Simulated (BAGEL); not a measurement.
# HF/STO-3G (density fitting with qzvpp-jkfit) run of [VO4]3− ([VO4]3-)

Aim: the energy change on altering one bond length of [VO4]3− ([VO4]3-) at HF/STO-3G (density fitting with qzvpp-jkfit), from 2 runs. 

The calculation is run with BAGEL 1.2.2.

4 further runs of the same task are left out: 3 that didn't finish, 1 set aside as unsound or not needed.

**1. The structure to begin with**

[VO4]3− has 5 atoms, charge -3, and is taken as a singlet. As SMILES, `[O]=[V-3](=[O])(=[O])=[O]`. The shape comes from GFN2-xTB, which is rough for such elements, and wasn't checked as a minimum.

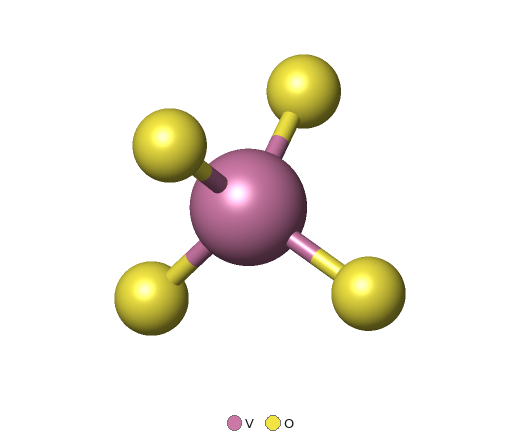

The structure, seen from a chosen angle (vanadium pink, oxygen yellow).

**2. The energy at HF/STO-3G (density fitting with qzvpp-jkfit)**

Input file calc.json:

```json
{ "bagel": [

{
  "title": "molecule",
  "basis": "sto-3g",
  "df_basis": "qzvpp-jkfit",
  "angstrom": true,
  "geometry": [
    { "atom": "V", "xyz": [   -0.000070,    0.000190,    0.000370 ] },
    { "atom": "O", "xyz": [    0.009320,   -0.018190,    1.656200 ] },
    { "atom": "O", "xyz": [    1.558300,    0.010580,   -0.562920 ] },
    { "atom": "O", "xyz": [   -0.787340,    1.356710,   -0.532760 ] },
    { "atom": "O", "xyz": [   -0.780210,   -1.349280,   -0.560890 ] }
  ]
},
{ "title": "hf", "charge": -3 },
{ "title": "print", "file": "orbitals.molden", "orbitals": true }

]}
```

The run is started by

```console
$ BAGEL_NUM_THREADS=1 BAGEL calc.json > calc.out
```

What it wrote:

```text
* using 1 threads per process

  ===============================================================
  ===============================================================

  *** Geometry ***

  { "atom" : "V", "xyz" : [     -0.000132,      0.000359,      0.000699 ] },
  { "atom" : "O", "xyz" : [      0.017612,     -0.034374,      3.129764 ] },
  { "atom" : "O", "xyz" : [      2.944760,      0.019993,     -1.063765 ] },
  { "atom" : "O", "xyz" : [     -1.487857,      2.563810,     -1.006770 ] },
  { "atom" : "O", "xyz" : [     -1.474383,     -2.549770,     -1.059928 ] },

  Number of auxiliary basis functions:      572

  Since a DF basis is specified, we compute 2- and 3-index integrals:
    o Being stored without compression. Storage requirement is 0.007 GB

  Number of basis functions:       38
  Number of electrons      :       55

    * METHOD: MOLECULE                             0.23

  *** RHF ***

  === Nuclear Repulsion ===
   310.2246823942

      * DIIS with orbital gradients will be used.

  === RHF iteration (sto-3g) ===
      0      -1226.86354475          0.04296320           0.05
      1      -1226.09249272          0.08731031           0.04
      2      -1227.48461982          0.00647004           0.04
      3      -1227.49456350          0.00044310           0.04
      4      -1227.49468583          0.00011173           0.04
      5      -1227.49469559          0.00002865           0.04
      6      -1227.49469617          0.00001300           0.04
      7      -1227.49469628          0.00000488           0.04
      8      -1227.49469630          0.00000195           0.04
      9      -1227.49469630          0.00000022           0.04
     10      -1227.49469630          0.00000005           0.04
     11      -1227.49469630          0.00000002           0.04
     12      -1227.49469630          0.00000001           0.04
    * SCF iteration converged.

    * Permanent dipole moment:
           (    0.001092,    -0.000856,    -0.002909) a.u.

    * METHOD: HF                                   0.69

    * METHOD: PRINT                                0.00

  ===============================================================
```

Run time: 1.1 s. Hardware: 1 thread of Arm Neoverse V2, shared host.

**3. The distorted shape at the same level**

Input file calc.json:

```json
{ "bagel" : [

{
  "title" : "molecule",
  "basis" : "sto-3g",
  "df_basis" : "qzvpp-jkfit",
  "angstrom" : true,
  "geometry" : [
    { "atom" : "V", "xyz" : [       0.390014,       0.674949,       0.281010 ] },
    { "atom" : "O", "xyz" : [       0.399404,       0.656569,       1.936840 ] },
    { "atom" : "O", "xyz" : [       1.948384,       0.685339,      -0.282280 ] },
    { "atom" : "O", "xyz" : [      -0.397256,       2.031469,      -0.252120 ] },
    { "atom" : "O", "xyz" : [      -0.780210,      -1.349280,      -0.560890 ] }
  ]
},

{
  "title" : "hf",
  "charge" : -3
},

{
  "title" : "print",
  "file" : "orbitals.molden",
  "orbitals" : true
}

]}
```

The run is started by

```console
$ BAGEL_NUM_THREADS=1 BAGEL calc.json > calc.out
```

What it wrote:

```text
* using 1 threads per process

  ===============================================================
  ===============================================================

  *** Geometry ***

  { "atom" : "V", "xyz" : [      0.737020,      1.275469,      0.531032 ] },
  { "atom" : "O", "xyz" : [      0.754764,      1.240736,      3.660097 ] },
  { "atom" : "O", "xyz" : [      3.681912,      1.295103,     -0.533432 ] },
  { "atom" : "O", "xyz" : [     -0.750705,      3.838920,     -0.476438 ] },
  { "atom" : "O", "xyz" : [     -1.474383,     -2.549770,     -1.059928 ] },

  Number of auxiliary basis functions:      572

  Since a DF basis is specified, we compute 2- and 3-index integrals:
    o Being stored without compression. Storage requirement is 0.007 GB

  Number of basis functions:       38
  Number of electrons      :       55

    * METHOD: MOLECULE                             0.24

  *** RHF ***

  === Nuclear Repulsion ===
   282.8245509631

      * DIIS with orbital gradients will be used.

  === RHF iteration (sto-3g) ===
      0      -1226.28026424          0.04925500           0.05
      1      -1215.22716930          0.15178754           0.05
      2      -1227.07796513          0.01768965           0.04
      3      -1227.31068238          0.00642984           0.05
      4      -1227.33782360          0.00330731           0.05
      5      -1227.34636909          0.00049381           0.05
      6      -1227.34658880          0.00023375           0.05
      7      -1227.34664091          0.00007476           0.04
      8      -1227.34664733          0.00003214           0.05
      9      -1227.34664833          0.00001707           0.05
     10      -1227.34664852          0.00000736           0.05
     11      -1227.34664857          0.00000249           0.04
     12      -1227.34664857          0.00000067           0.04
     13      -1227.34664857          0.00000024           0.05
     14      -1227.34664857          0.00000008           0.05
     15      -1227.34664857          0.00000005           0.05
     16      -1227.34664857          0.00000002           0.05
     17      -1227.34664857          0.00000001           0.05
     18      -1227.34664857          0.00000000           0.04
    * SCF iteration converged.

    * Permanent dipole moment:
           (   -0.555625,    -0.962919,    -0.403071) a.u.

    * METHOD: HF                                   0.98

    * METHOD: PRINT                                0.00

  ===============================================================
```

It took 1.4 s on 1 thread of Arm Neoverse V2, shared host.

**4. What came out**

At HF/STO-3G (density fitting with qzvpp-jkfit):

```
                                                              quantity           value
                                             first shape: total energy  -1227.49470 Eh
                                              first shape: HOMO energy        16.03 eV
                                              first shape: LUMO energy        34.06 eV
    first shape: HOMO–LUMO gap (to an unbound level, set by the basis)        18.03 eV
                                         distorted shape: total energy  -1227.34665 Eh
                                          distorted shape: HOMO energy        16.28 eV
                                          distorted shape: LUMO energy        29.90 eV
distorted shape: HOMO–LUMO gap (to an unbound level, set by the basis)        13.62 eV
     energy change with the V1–O5 bond stretched from 1.657 to 2.485 Å        4.029 eV
```

**Reading.** With the V1–O5 bond stretched from 1.657 to 2.485 Å the energy rises by 4.03 eV (93 kcal/mol). The first shape isn't relaxed at this level, so the change isn't measured from a minimum. The minimal basis adds a large error of its own. The HOMO (first shape) lies at positive energy, 16.03 eV: the electron is unbound at this level or held by a compact basis; values depend on the basis. The HOMO (distorted shape) lies at positive energy, 16.28 eV: the electron is unbound at this level or held by a compact basis; values depend on the basis.
